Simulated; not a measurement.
# TiSi: a trial structure relaxed, part 2 of 3

Where does TiSi go from the start given, HCl type (Fmmm, No. 69)?

DFT PBE, scalar-relativistic, plane waves, PAW. The steps go on from the part before.

### Step 3. A loose first relaxation

input.yaml reads:

```yaml
crystal:
  lattice:
    - [0.0, 2.5273510858, 2.6974158317]
    - [2.3761824227, 0.0, 2.6974158317]
    - [2.3761824227, 2.5273510858, 0.0]
  atoms:
    - { symbol: Ti, position: [0.0, 0.0, 0.0] }
    - { symbol: Si, position: [0.5, 0.5, 0.5] }
basis:
  ecutwfc: 420
kpoints:
  mp_grid: { grid: [6, 6, 6] }
hamiltonian:
  xc: pbe
scf:
  occupations: { method: gaussian, width: 0.1 }
  lower_state_search: "off"
output:
  forces: true
  stress: true
  eigenvalues: true
relax:
  adjacent_minimum: "off"
  f_tol: 0.04
  max_steps: 70
  cell: { stress_tol: 0.4 }
```

On the command line:

```
$ dft run input.yaml --threads 1 --pin off --max-ram 2560MiB --backend cpu --events-out ev --progress --plain --runs-dir out
```

What it wrote:

```text
Warning: RAYON_NUM_THREADS=1 ignored (pool sized by the plan → 1); use --threads N
Engine: dft, aarch64-unknown-linux-gnu
Pseudopotentials: kind: paw
Pseudopotential: Ti, paw, valence charge 12, recommended cutoff 420 eV (normal), Ti.paw
Pseudopotential: Si, paw, valence charge 4, recommended cutoff 420 eV (normal), Si.paw
Functional definition: PBE
  parameter kappa = 0.804
  parameter beta = 0.06672455060314922
  exchange = pbe_x(kappa = kappa, mu = beta*pi^2/3)
  correlation = pbe_c(beta = beta)
Crystal: 2 atoms, lattice volume = 32.398 Å³
Basis set: ecut = 420 eV, 611 PW (Γ), exchange–correlation on 50×50×48 points (8 copies of the dense FFT grid, shifted against one another)
Bands: 12, of which v1, the nominal top of the filled ones, is band 8 counted from 1 (7 counted from 0)
Symmetry: 8 space group operations
Space group: Fmmm (ITA 69), of the structure as read, at distance tolerance 3.2e-5 Å
k-points: 46 of 216
Non-local potential: Ti, projectors of the file, l = 0: 3, l = 1: 2, l = 2: 3, l = 3: 1
Non-local potential: Si, projectors of the file, l = 0: 2, l = 1: 2, l = 2: 2
PAW form: soft (Blöchl's): semilocal exchange-correlation on the pseudo side does not see the compensation charge
PAW one-centre angular grid: Ti, 590 points (default); XC on 64 Gauss nodes
PAW one-centre angular grid: Si, 110 points (default); XC on 64 Gauss nodes
Initial density: superposition of atomic densities (neutral atoms: chi_scale 0, normalization atom), corrected by the library's trained network
Initial wavefunctions: pseudopotential atomic-orbital guess
Functional: x = pbe(κ = 0.804, μ = 0.2195149727645171), c = pbe(β = 0.06672455060314922)
SCF iter   1: F=—  HF=-3136.169797 eV  |F-HF|=—  |Δ(HF+E_count)|=         —  Δρ=7.85e-3  dr2=1.84e-2  ethr=1.77e-3  ⟨swp⟩=5.0  Hψ=2991  notcnv=0
preconditioner: auto → Kerker (q_TF=auto, 2.426 Å⁻¹)  [metal: Δε(μ)=0.030 eV  Ē_g=5.811 eV  σ=0.100 eV  W_gap=0.16  n_scr=10 (ndim 8)  ℏωp=18.5 eV  f_vac=0.000  D(μ)=0.39/eV (n_scr^D=0)]
SCF iter   2: F=—  HF=-3136.166063 eV  |F-HF|=—  |Δ(HF+E_count)|=   3.73e-3  Δρ=4.36e-3  dr2=6.04e-3  ethr=1.15e-4  ⟨swp⟩=1.0  Hψ=920  notcnv=0
SCF iter   3: F=—  HF=-3136.164664 eV  |F-HF|=—  |Δ(HF+E_count)|=   1.40e-3  Δρ=5.96e-4  dr2=1.15e-4  ethr=3.78e-5  ⟨swp⟩=2.4  Hψ=736  notcnv=0
SCF iter   4: F=—  HF=-3136.164649 eV  |F-HF|=—  |Δ(HF+E_count)|=   1.52e-5  Δρ=9.90e-5  dr2=3.10e-6  ethr=7.19e-7  ⟨swp⟩=2.1  Hψ=707  notcnv=0
SCF iter   5: F=—  HF=-3136.164654 eV  |F-HF|=—  |Δ(HF+E_count)|=   4.99e-6  Δρ=2.79e-5  dr2=1.73e-7  ethr=1.93e-8  ⟨swp⟩=2.1  Hψ=739  notcnv=0
SCF iter   6: F=-3136.164654 eV  HF=-3136.164654 eV  |F-HF|=2.18e-9  |Δ(HF+E_count)|=   1.83e-9  Δρ=5.83e-6  dr2=8.02e-9  ethr=6.25e-10  ⟨swp⟩=5.1  Hψ=2417  notcnv=0
SCF 1 converged in 6 iterations: F = -3136.164654 eV  dr2 = 8.02e-9
relax step   1: F+E_penalty+E_count = -3136.16465424 eV  Δ(F+E_penalty+E_count) = +0.000e0 eV  max|allowed force component| = 2.465e-30 eV/Å  Δτ_max = 0.0000 Å  P = +5.355 GPa  Ω = 32.398 Å³  (6 SCF iters, dr2 threshold 1.00e-7 eV, accepted)
Crystal: 2 atoms, lattice volume = 32.366 Å³
Basis set: ecut = 420 eV, 629 PW (Γ), exchange–correlation on 50×50×48 points (8 copies of the dense FFT grid, shifted against one another)
Initial density: handed on by an earlier stage of this run
Initial wavefunctions: those handed on with the density
iter 1 solved again at ethr=5.47e-4 eV; its pass at ethr=3.10e-3 eV (dr2=8.75e-2 eV) is discarded
SCF iter   1: F=—  HF=-3136.359444 eV  |F-HF|=—  |Δ(HF+E_count)|=         —  Δρ=1.52e-2  dr2=8.87e-2  ethr=5.47e-4  ⟨swp⟩=1.0  Hψ=3900  notcnv=0
preconditioner: auto → none  [metal: Δε(μ)=0.030 eV  Ē_g=5.751 eV  σ=0.100 eV  W_gap=0.17  n_scr=8 (ndim 8)  ℏωp=18.5 eV  f_vac=0.000  D(μ)=0.50/eV (n_scr^D=0)]
SCF iter   2: F=—  HF=-3136.327644 eV  |F-HF|=—  |Δ(HF+E_count)|=   3.18e-2  Δρ=3.23e-3  dr2=3.75e-3  ethr=5.47e-4  ⟨swp⟩=2.6  Hψ=793  notcnv=0
SCF iter   3: F=—  HF=-3136.326664 eV  |F-HF|=—  |Δ(HF+E_count)|=   9.81e-4  Δρ=7.50e-4  dr2=4.34e-5  ethr=2.34e-5  ⟨swp⟩=2.8  Hψ=759  notcnv=0
SCF iter   4: F=—  HF=-3136.326697 eV  |F-HF|=—  |Δ(HF+E_count)|=   3.35e-5  Δρ=9.64e-5  dr2=8.89e-7  ethr=2.71e-7  ⟨swp⟩=2.7  Hψ=916  notcnv=0
iter 5 did not close the SCF: its close was put off for the readings that it lacked (scf_convergence_deferred on its scf_iter line)
SCF iter   5: F=-3136.326698 eV  HF=-3136.326698 eV  |F-HF|=1.51e-8  |Δ(HF+E_count)|=   7.85e-7  Δρ=1.05e-5  dr2=2.56e-8  ethr=5.56e-9  ⟨swp⟩=2.7  Hψ=855  notcnv=0
SCF iter   6: F=-3136.326698 eV  HF=-3136.326698 eV  |F-HF|=4.37e-11  |Δ(HF+E_count)|=   3.42e-9  Δρ=1.08e-6  dr2=2.08e-10  ethr=1.60e-10  ⟨swp⟩=2.1  Hψ=1880  notcnv=0
SCF 2 converged in 6 iterations: F = -3136.326698 eV  dr2 = 2.08e-10
relax step   2: F+E_penalty+E_count = -3136.32669807 eV  Δ(F+E_penalty+E_count) = -1.620e-1 eV  max|allowed force component| = 3.155e-30 eV/Å  Δτ_max = 0.0000 Å  P = +2.721 GPa  Ω = 32.366 Å³  energy of the carried Pulay correction = -3.222e-6 eV  (6 SCF iters, dr2 threshold 2.00e-7 eV, accepted)
Crystal: 2 atoms, lattice volume = 32.791 Å³
iter 1 solved again at ethr=1.09e-4 eV; its pass at ethr=3.10e-3 eV (dr2=1.74e-2 eV) is discarded
SCF iter   1: F=—  HF=-3136.357907 eV  |F-HF|=—  |Δ(HF+E_count)|=         —  Δρ=6.75e-3  dr2=1.75e-2  ethr=1.09e-4  ⟨swp⟩=1.7  Hψ=3910  notcnv=0
preconditioner: auto → none  [metal: Δε(μ)=0.027 eV  Ē_g=5.707 eV  σ=0.100 eV  W_gap=0.15  n_scr=8 (ndim 8)  ℏωp=18.3 eV  f_vac=0.000  D(μ)=0.76/eV (n_scr^D=0)]
SCF iter   2: F=—  HF=-3136.351650 eV  |F-HF|=—  |Δ(HF+E_count)|=   6.26e-3  Δρ=1.29e-3  dr2=6.01e-4  ethr=1.09e-4  ⟨swp⟩=1.8  Hψ=691  notcnv=0
SCF iter   3: F=—  HF=-3136.351506 eV  |F-HF|=—  |Δ(HF+E_count)|=   1.44e-4  Δρ=3.39e-4  dr2=8.65e-6  ethr=3.75e-6  ⟨swp⟩=2.7  Hψ=772  notcnv=0
SCF iter   4: F=—  HF=-3136.351515 eV  |F-HF|=—  |Δ(HF+E_count)|=   8.63e-6  Δρ=3.45e-5  dr2=1.46e-7  ethr=5.41e-8  ⟨swp⟩=2.7  Hψ=906  notcnv=0
iter 5 did not close the SCF: its close was put off for the readings that it lacked (scf_convergence_deferred on its scf_iter line)
SCF iter   5: F=-3136.351515 eV  HF=-3136.351515 eV  |F-HF|=2.62e-9  |Δ(HF+E_count)|=   9.35e-8  Δρ=3.64e-6  dr2=4.29e-9  ethr=9.13e-10  ⟨swp⟩=2.3  Hψ=930  notcnv=0
SCF iter   6: F=-3136.351515 eV  HF=-3136.351515 eV  |F-HF|=4.87e-11  |Δ(HF+E_count)|=   1.22e-9  Δρ=5.21e-7  dr2=7.58e-11  ethr=2.68e-11  ⟨swp⟩=2.0  Hψ=1662  notcnv=0
SCF 3 converged in 6 iterations: F = -3136.351515 eV  dr2 = 7.58e-11
relax step   3: F+E_penalty+E_count = -3136.35151470 eV  Δ(F+E_penalty+E_count) = -2.482e-2 eV  max|allowed force component| = 1.972e-31 eV/Å  Δτ_max = 0.0000 Å  P = +0.764 GPa  Ω = 32.791 Å³  energy of the carried Pulay correction = -6.563e-5 eV  (6 SCF iters, dr2 threshold 2.00e-7 eV, accepted)
Crystal: 2 atoms, lattice volume = 33.000 Å³
Basis set: ecut = 420 eV, 645 PW (Γ), exchange–correlation on 50×50×48 points (8 copies of the dense FFT grid, shifted against one another)
iter 1 solved again at ethr=1.60e-5 eV; its pass at ethr=3.10e-3 eV (dr2=2.56e-3 eV) is discarded
SCF iter   1: F=—  HF=-3136.355136 eV  |F-HF|=—  |Δ(HF+E_count)|=         —  Δρ=2.69e-3  dr2=2.80e-3  ethr=1.60e-5  ⟨swp⟩=2.0  Hψ=3778  notcnv=0
preconditioner: auto → none  [metal: Δε(μ)=0.025 eV  Ē_g=5.682 eV  σ=0.100 eV  W_gap=0.14  n_scr=8 (ndim 8)  ℏωp=18.3 eV  f_vac=0.000  D(μ)=0.92/eV (n_scr^D=8)]
SCF iter   2: F=—  HF=-3136.354146 eV  |F-HF|=—  |Δ(HF+E_count)|=   9.91e-4  Δρ=4.78e-4  dr2=8.44e-5  ethr=1.60e-5  ⟨swp⟩=2.3  Hψ=782  notcnv=0
SCF iter   3: F=—  HF=-3136.354127 eV  |F-HF|=—  |Δ(HF+E_count)|=   1.83e-5  Δρ=1.30e-4  dr2=1.48e-6  ethr=5.27e-7  ⟨swp⟩=2.5  Hψ=701  notcnv=0
iter 4 did not close the SCF: its close was put off for the readings that it lacked (scf_convergence_deferred on its scf_iter line)
SCF iter   4: F=-3136.354128 eV  HF=-3136.354128 eV  |F-HF|=1.09e-8  |Δ(HF+E_count)|=   8.12e-7  Δρ=1.17e-5  dr2=1.48e-8  ethr=9.24e-9  ⟨swp⟩=2.5  Hψ=840  notcnv=0
iter 5 did not close the SCF: its close was put off for the readings that it lacked (scf_convergence_deferred on its scf_iter line)
SCF iter   5: F=-3136.354128 eV  HF=-3136.354128 eV  |F-HF|=5.68e-11  |Δ(HF+E_count)|=   1.15e-8  Δρ=5.38e-7  dr2=5.62e-11  ethr=9.24e-11  ⟨swp⟩=2.3  Hψ=853  notcnv=0
SCF iter   6: F=-3136.354128 eV  HF=-3136.354128 eV  |F-HF|=5.00e-12  |Δ(HF+E_count)|=  1.73e-11  Δρ=1.54e-7  dr2=5.23e-12  ethr=1.00e-12  ⟨swp⟩=1.1  Hψ=1665  notcnv=0
SCF 4 converged in 6 iterations: F = -3136.354128 eV  dr2 = 5.23e-12
relax step   4: F+E_penalty+E_count = -3136.35412830 eV  Δ(F+E_penalty+E_count) = -2.614e-3 eV  max|allowed force component| = 2.021e-30 eV/Å  Δτ_max = 0.0000 Å  P = -0.023 GPa  Ω = 33.000 Å³  energy of the carried Pulay correction = -9.583e-5 eV  (6 SCF iters, dr2 threshold 2.00e-7 eV, accepted)
Basis set: ecut = 420 eV, 645 PW (Γ), exchange–correlation on 50×50×50 points (8 copies of the dense FFT grid, shifted against one another)
Initial wavefunctions: pseudopotential atomic-orbital guess (no wavefunctions were taken with the density)
iter 1 solved again at ethr=1.33e-8 eV; its pass at ethr=3.10e-3 eV (dr2=2.13e-6 eV) is discarded
SCF iter   1: F=—  HF=-3136.354417 eV  |F-HF|=—  |Δ(HF+E_count)|=         —  Δρ=2.33e-4  dr2=5.47e-7  ethr=1.33e-8  ⟨swp⟩=3.0  Hψ=4591  notcnv=0
preconditioner: auto → none  [metal: Δε(μ)=0.033 eV  Ē_g=5.683 eV  σ=0.100 eV  W_gap=0.18  n_scr=8 (ndim 8)  ℏωp=18.3 eV  f_vac=0.000  D(μ)=0.93/eV (n_scr^D=8)]
SCF iter   2: F=—  HF=-3136.354458 eV  |F-HF|=—  |Δ(HF+E_count)|=   4.17e-5  Δρ=1.16e-4  dr2=1.36e-7  ethr=3.42e-9  ⟨swp⟩=1.5  Hψ=665  notcnv=0
SCF iter   3: F=—  HF=-3136.354469 eV  |F-HF|=—  |Δ(HF+E_count)|=   1.11e-5  Δρ=4.12e-6  dr2=2.09e-9  ethr=8.48e-10  ⟨swp⟩=2.1  Hψ=773  notcnv=0
iter 4 did not close the SCF: its close was put off for the readings that it lacked (scf_convergence_deferred on its scf_iter line)
SCF iter   4: F=-3136.354469 eV  HF=-3136.354469 eV  |F-HF|=3.17e-10  |Δ(HF+E_count)|=   8.25e-9  Δρ=9.53e-7  dr2=9.48e-11  ethr=1.31e-11  ⟨swp⟩=2.5  Hψ=915  notcnv=0
iter 5 did not close the SCF: its close was put off for the readings that it lacked (scf_convergence_deferred on its scf_iter line)
SCF iter   5: F=-3136.354469 eV  HF=-3136.354469 eV  |F-HF|=9.09e-13  |Δ(HF+E_count)|=  3.50e-10  Δρ=5.02e-8  dr2=6.86e-13  ethr=1.00e-12  ⟨swp⟩=2.3  Hψ=808  notcnv=0
SCF iter   6: F=-3136.354469 eV  HF=-3136.354469 eV  |F-HF|=0.00e0  |Δ(HF+E_count)|=  9.09e-13  Δρ=8.62e-9  dr2=1.37e-14  ethr=1.00e-12  ⟨swp⟩=1.0  Hψ=1288  notcnv=0
SCF 5 converged in 6 iterations: F = -3136.354469 eV  dr2 = 1.37e-14
relax step   5: F+E_penalty+E_count = -3136.35446930 eV  Δ(F+E_penalty+E_count) = -3.410e-4 eV  max|allowed force component| = 1.578e-30 eV/Å  Δτ_max = 0.0000 Å  P = +0.003 GPa  Ω = 33.000 Å³  stress off target by 4.50e-1 GPa  SCF on the basis re-selected at this cell (its energy is not comparable with the rows above)  (6 SCF iters)
basis re-selected at this cell: Δ(F+E_penalty+E_count) = -3.410e-4 eV, ΔP = +0.027 GPa vs the last step (what re-selecting the basis moved, of the pressure what is left beyond the Pulay correction that the steps carried, after the strain that the cell walked since its last selection, with what the two solves' SCF thresholds leave and, on support functions, any second-order correction that the steps lacked; it is no measure of the basis error at this ecutwfc). The dense FFT grid was sized anew with the basis: this SCF ran on 25×25×25 points, the steps before it on 25×25×24, so part of this shift can come from that change (see relax.cell in the input reference). This SCF's stress stands 4.50e-1 GPa from its target on what of the cell is left free (relax.cell.stress_tol is 4.00e-1 GPa) and its largest allowed force component is 1.58e-30 eV/Å (relax.f_tol is 4.00e-2 eV/Å): not within both, so this SCF does not close the relaxation
Crystal: 2 atoms, lattice volume = 32.994 Å³
iter 1 solved again at ethr=2.79e-6 eV; its pass at ethr=3.10e-3 eV (dr2=4.46e-4 eV) is discarded
SCF iter   1: F=—  HF=-3136.354863 eV  |F-HF|=—  |Δ(HF+E_count)|=         —  Δρ=1.18e-3  dr2=5.41e-4  ethr=2.79e-6  ⟨swp⟩=2.0  Hψ=3555  notcnv=0
preconditioner: auto → none  [metal: Δε(μ)=0.009 eV  Ē_g=5.684 eV  σ=0.100 eV  W_gap=0.05  n_scr=8 (ndim 8)  ℏωp=18.3 eV  f_vac=0.000  D(μ)=0.94/eV (n_scr^D=8)]
SCF iter   2: F=—  HF=-3136.354672 eV  |F-HF|=—  |Δ(HF+E_count)|=   1.91e-4  Δρ=2.06e-4  dr2=1.61e-5  ethr=2.79e-6  ⟨swp⟩=2.7  Hψ=862  notcnv=0
SCF iter   3: F=—  HF=-3136.354674 eV  |F-HF|=—  |Δ(HF+E_count)|=   2.42e-6  Δρ=5.49e-5  dr2=2.70e-7  ethr=1.01e-7  ⟨swp⟩=2.3  Hψ=688  notcnv=0
iter 4 did not close the SCF: its close was put off for the readings that it lacked (scf_convergence_deferred on its scf_iter line)
SCF iter   4: F=-3136.354674 eV  HF=-3136.354674 eV  |F-HF|=1.96e-9  |Δ(HF+E_count)|=   1.43e-7  Δρ=5.12e-6  dr2=2.91e-9  ethr=1.69e-9  ⟨swp⟩=2.1  Hψ=795  notcnv=0
iter 5 did not close the SCF: its close was put off for the readings that it lacked (scf_convergence_deferred on its scf_iter line)
SCF iter   5: F=-3136.354674 eV  HF=-3136.354674 eV  |F-HF|=3.64e-12  |Δ(HF+E_count)|=   2.14e-9  Δρ=1.73e-7  dr2=5.70e-12  ethr=1.82e-11  ⟨swp⟩=2.3  Hψ=851  notcnv=0
SCF iter   6: F=-3136.354674 eV  HF=-3136.354674 eV  |F-HF|=4.55e-13  |Δ(HF+E_count)|=  4.55e-13  Δρ=3.90e-8  dr2=3.52e-13  ethr=1.00e-12  ⟨swp⟩=1.0  Hψ=1308  notcnv=0
SCF 6 converged in 6 iterations: F = -3136.354674 eV  dr2 = 3.52e-13
relax step   6: F+E_penalty+E_count = -3136.35467423 eV  Δ(F+E_penalty+E_count) = -2.049e-4 eV  max|allowed force component| = 9.861e-32 eV/Å  Δτ_max = 0.0000 Å  P = +0.022 GPa  Ω = 32.994 Å³  energy of the carried Pulay correction = +6.596e-7 eV  (6 SCF iters, dr2 threshold 2.00e-7 eV, accepted)
iter 1 solved again at ethr=1.04e-8 eV; its pass at ethr=3.10e-3 eV (dr2=1.67e-6 eV) is discarded
SCF iter   1: F=—  HF=-3136.354672 eV  |F-HF|=—  |Δ(HF+E_count)|=         —  Δρ=3.53e-6  dr2=4.58e-10  ethr=1.04e-8  ⟨swp⟩=3.0  Hψ=4683  notcnv=0
preconditioner: auto → none  [metal: Δε(μ)=0.116 eV  Ē_g=5.690 eV  σ=0.100 eV  W_gap=0.47  n_scr=8 (ndim 8)  ℏωp=18.3 eV  f_vac=0.000  D(μ)=0.95/eV (n_scr^D=8)]
iter 2 did not close the SCF: its close was put off for the readings that it lacked (scf_convergence_deferred on its scf_iter line)
SCF iter   2: F=-3136.354680 eV  HF=-3136.354680 eV  |F-HF|=5.52e-10  |Δ(HF+E_count)|=   8.28e-6  Δρ=1.69e-6  dr2=9.96e-11  ethr=2.86e-12  ⟨swp⟩=2.2  Hψ=942  notcnv=0
iter 3 did not close the SCF: its close was put off for the readings that it lacked (scf_convergence_deferred on its scf_iter line)
SCF iter   3: F=-3136.354680 eV  HF=-3136.354680 eV  |F-HF|=1.09e-11  |Δ(HF+E_count)|=  5.60e-10  Δρ=2.31e-7  dr2=2.44e-12  ethr=1.00e-12  ⟨swp⟩=2.5  Hψ=869  notcnv=0
iter 4 did not close the SCF: its close was put off for the readings that it lacked (scf_convergence_deferred on its scf_iter line)
SCF iter   4: F=-3136.354680 eV  HF=-3136.354680 eV  |F-HF|=0.00e0  |Δ(HF+E_count)|=  1.09e-11  Δρ=3.45e-8  dr2=6.49e-14  ethr=1.00e-12  ⟨swp⟩=1.0  Hψ=552  notcnv=0
iter 5 did not close the SCF: its close was put off for the readings that it lacked (scf_convergence_deferred on its scf_iter line)
SCF iter   5: F=-3136.354680 eV  HF=-3136.354680 eV  |F-HF|=9.09e-13  |Δ(HF+E_count)|=  9.09e-13  Δρ=8.24e-9  dr2=1.00e-14  ethr=1.00e-12  ⟨swp⟩=1.0  Hψ=552  notcnv=0
SCF iter   6: F=-3136.354680 eV  HF=-3136.354680 eV  |F-HF|=1.36e-12  |Δ(HF+E_count)|=  9.09e-13  Δρ=1.14e-9  dr2=1.97e-16  ethr=1.00e-12  ⟨swp⟩=1.0  Hψ=1288  notcnv=0
SCF 7 converged in 6 iterations: F = -3136.354680 eV  dr2 = 1.97e-16
relax step   7: F+E_penalty+E_count = -3136.35468049 eV  Δ(F+E_penalty+E_count) = -6.266e-6 eV  max|allowed force component| = 9.861e-32 eV/Å  Δτ_max = 0.0000 Å  P = +0.021 GPa  Ω = 32.994 Å³  stress off target by 3.02e-2 GPa  SCF on the basis re-selected at this cell (its energy is not comparable with the rows above)  (6 SCF iters)
basis re-selected at this cell: Δ(F+E_penalty+E_count) = -6.266e-6 eV, ΔP = -0.001 GPa vs the last step (what re-selecting the basis moved, of the pressure what is left beyond the Pulay correction that the steps carried, after the strain that the cell walked since its last selection, with what the two solves' SCF thresholds leave and, on support functions, any second-order correction that the steps lacked; it is no measure of the basis error at this ecutwfc). This SCF's stress stands 3.02e-2 GPa from its target on what of the cell is left free (relax.cell.stress_tol is 4.00e-1 GPa) and its largest allowed force component is 9.86e-32 eV/Å (relax.f_tol is 4.00e-2 eV/Å): within both
SCF converged after 6 iterations
Free energy (F): -3136.354680 eV
Harris-Foulkes:  -3136.354680 eV  (|F-HF|=1.36e-12)
Internal energy: -3136.349947 eV  (E = F + TS)
E sigma→0 (E₀):  -3136.352314 eV
Entropy (-TS):   -0.004733 eV (-2.367 meV/atom)
Fermi energy:    11.114062 eV
--- Per-component energies (eV) ---
  E_band       = -162.645742
  E_kinetic    = 313.852874
  E_local      = -1003.459768  (includes V_loc(G=0)·N_el)
  E_nonlocal   = 35.016660
  E_hartree    = 417.775923
  E_xc         = -153.669726
  E_vxc        = -170.010876  (∫ρ·V_xc dr)
  E_paw        = -1560.545791  (= ΣΔE_a)
  E_vpaw       = -173.596619  (= ΣTr[D̂ρ^β])
  E_aug_tail   = 0.000141  (compensation charges beyond the density's cutoff)
  E_ewald      = -1185.320260
  E_smearing   = -0.004733  (= −TS)
  E_closure    = 0.000000  (closes the sum)
  Σ components = -3136.354680   (vs F -3136.354680, Δ=0.00e0)
--- Forces (eV/Å), atoms counted from 1 ---
  atom   1  Ti     0.00000000    -0.00000000    -0.00000000
  atom   2  Si     0.00000000     0.00000000    -0.00000000
  max |Σ_I F_I| component: 3.16e-30 eV/Å
--- Stress (GPa, compression-positive) ---
        0.008808       0.000000      -0.000000
        0.000000       0.025074      -0.000000
       -0.000000      -0.000000       0.030180
  P = ⅓ Tr σ = 0.0214 GPa (0.214 kbar)
--- Band table (eV; the first three rows and the last of 46) ---
  k-point 0: bands = ["-45.7024", "-21.9508", "-21.9506", "-21.9505", "0.9142", "11.1425", "11.1432", "11.1434", "11.4697", "11.4702", "14.4079", "14.4082"]
  k-point 1: bands = ["-45.7002", "-21.9754", "-21.9540", "-21.9538", "1.3935", "10.1684", "10.6375", "10.6380", "11.5408", "11.5411", "13.7862", "15.5109"]
  k-point 2: bands = ["-45.6957", "-22.0244", "-21.9604", "-21.9602", "2.7242", "7.8517", "9.7263", "9.7267", "12.3254", "12.3254", "13.4829", "17.1935"]
  k-point 45: bands = ["-45.6909", "-22.0376", "-21.9860", "-21.9858", "3.8855", "7.5932", "9.4887", "11.4812", "11.4815", "12.1837", "13.2373", "13.2378"]
--- Relaxed structure (5 steps of the walk, 5 accepted, 2 SCFs on fresh bases) ---
  F+E_penalty+E_count = -3136.35468049 eV   max|allowed force component| = 9.861e-32 eV/Å   (the final SCF, on the basis selected at the relaxed cell)
  cell:  # Å, volume = 32.9936 Å³
    - [1.9612261686593448e-33, 2.545591621297769, 2.5455029898322006]
    - [2.5458741786409425, -6.269530919510882e-33, 2.5455029898322006]
    - [2.5458741786409425, 2.545591621297769, 1.5221763525160177e-32]
  atoms:
    - { symbol: Ti, position: [-3.3268210134559305e-34, 1.475067296392633e-33, -1.475067296392633e-33] }
    - { symbol: Si, position: [0.5000000000000002, 0.5, 0.4999999999999999] }
```

It took 11 s on 1 thread of Arm Neoverse V1, shared host; peak memory 0.31 GiB.

The steps of the relaxation:

| step | E - E(step 1) (eV/cell) | largest force component (eV/Å) | pressure (GPa) | volume (Å³) |
| --- | --- | --- | --- | --- |
| 1 | 0.0000 | 0.0000 | 5.36 | 32.40 |
| 2 | -0.1620 | 0.0000 | 2.72 | 32.37 |
| 3 | -0.1869 | 0.0000 | 0.76 | 32.79 |
| 4 | -0.1895 | 0.0000 | -0.02 | 33.00 |
| 5 | -0.1898 | 0.0000 | 0.00 | 33.00 |
| 6 | -0.1900 | 0.0000 | 0.02 | 32.99 |
| 7 | -0.1900 | 0.0000 | 0.02 | 32.99 |

Step 1 is the start. Steps 5, 7 each repeat the geometry before them on a plane-wave basis chosen anew, so the energy can jump there without any move.

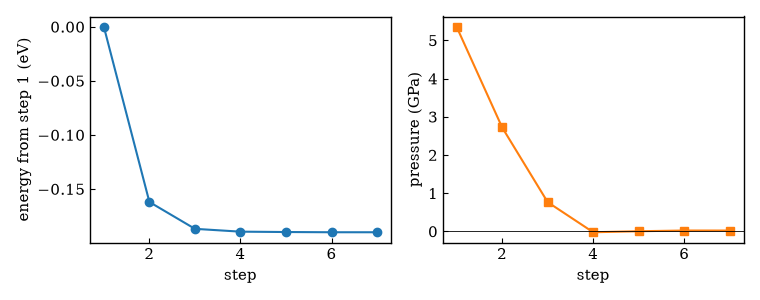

Energy and pressure along the relaxation.

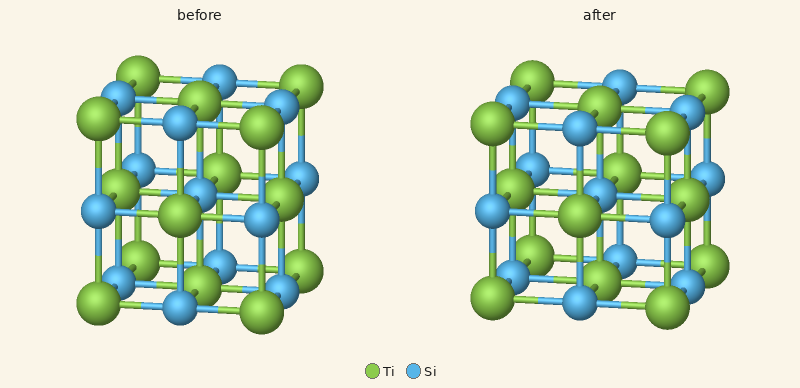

Before and after, at one scale.

Lengths and angles in the start's conventional setting:

|  | before | after | change |
| --- | --- | --- | --- |
| a (Å) | 4.752 | 5.092 | +7.1 % |
| b (Å) | 5.055 | 5.091 | +0.7 % |
| c (Å) | 5.395 | 5.091 | -5.6 % |
| volume (Å³/atom) | 16.20 | 16.50 | +1.8 % |
| shortest distance (Å) | 2.376 | 2.546 | +7.1 % |
| space group (0.01 Å) | Fmmm | Fm-3m | changed |

(Continued in part 3 of 3.)
